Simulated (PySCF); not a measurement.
**C6H6O2 (SMILES CC(=O)OC=C1C=C1): density, localisation and related maps**

```xyz
14

C    -2.6716   -0.0204    0.7271
C    -1.2340    0.1237    0.2856
O    -0.7378    1.1548   -0.0916
O    -0.6044   -1.0476    0.3724
C     0.7468   -1.1729    0.0184
C     1.6523   -0.2311    0.1297
C     2.1106    1.1034    0.4650
C     3.0058    0.2612   -0.0202
H    -2.9020   -1.0603    0.9344
H    -2.8288    0.5787    1.6213
H    -3.3236    0.3630   -0.0537
H     0.9513   -2.1688   -0.3403
H     1.8343    2.0659    0.8177
H     4.0005    0.0498   -0.3279
```

Geometry: GFN2-xTB, NEB image 0 of 0 to 8.

These are results of PBE0/pcSseg-1, SCF density, gas phase, non-relativistic in PySCF, not measurements.

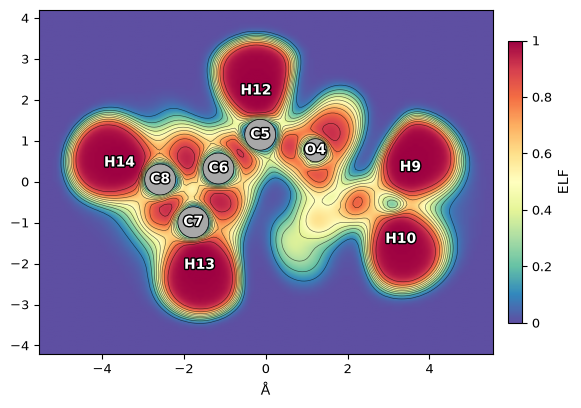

Figure 1. ELF on the plane of atoms C6, C7 and C8. Grey discs cover the atomic cores.

**What do the fields say about this system?**

- The section cuts through O, C and H sites.
- C–C (1.31 Å): the ELF peaks at about 0.90 between the atoms: a multiple bond.
- C–H (1.06 Å): the ELF climbs to about 1 towards the hydrogen, as it does in any bond to H; an ordinary covalent bond to hydrogen.
- C–C (1.45 Å): the ELF peaks at about 0.80 between the atoms (localised, covalent bonding).
- The ELF also peaks beside O4, away from the bonds: lone-pair regions.

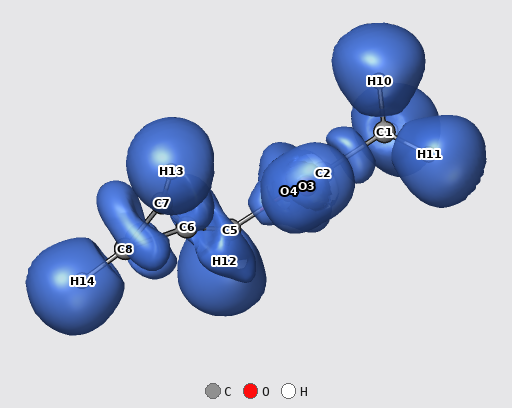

Figure 2. Isosurface of the electron localisation function at 0.75 (blue), seen at an oblique angle. Only the valence region is drawn (cores and ρ < 0.01 e/Å³ removed).

**Identify the bonds, lone pairs and shells in this picture.**

The surface consists of four regions between bonded C–C atoms (shared pairs), six regions around hydrogen nuclei and two regions on O in which the atom's valence shell and bonds are merged. Profiles from the grid: C–O (1.20 Å): the ELF peaks at about 0.85 between the atoms (a short, multiple covalent bond).

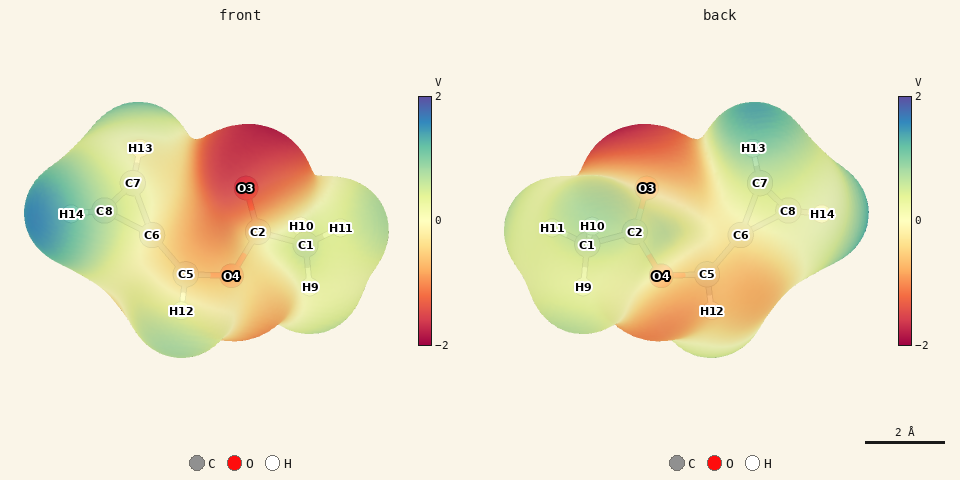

Figure 3. The electrostatic potential painted on the density surface at 0.002 e/bohr³, seen from the front and from behind; the colour scale runs from red (negative) to blue (positive).

**Where is the surface potential most negative and most positive?**

The most negative region (about −1.8 V, or −42 kcal/mol for a unit charge) lies over O3, the most positive (about +1.6 V, or +37 kcal/mol for a unit charge) over H14. O3 is a likely acceptor of a hydrogen bond.

Cost: the PBE0/pcSseg-1 NMR shielding run behind this (14 atoms in its input) took 40 s of wall time on one thread of Arm Neoverse N1, with a peak memory of 0.74 GiB. The host was shared with other jobs.
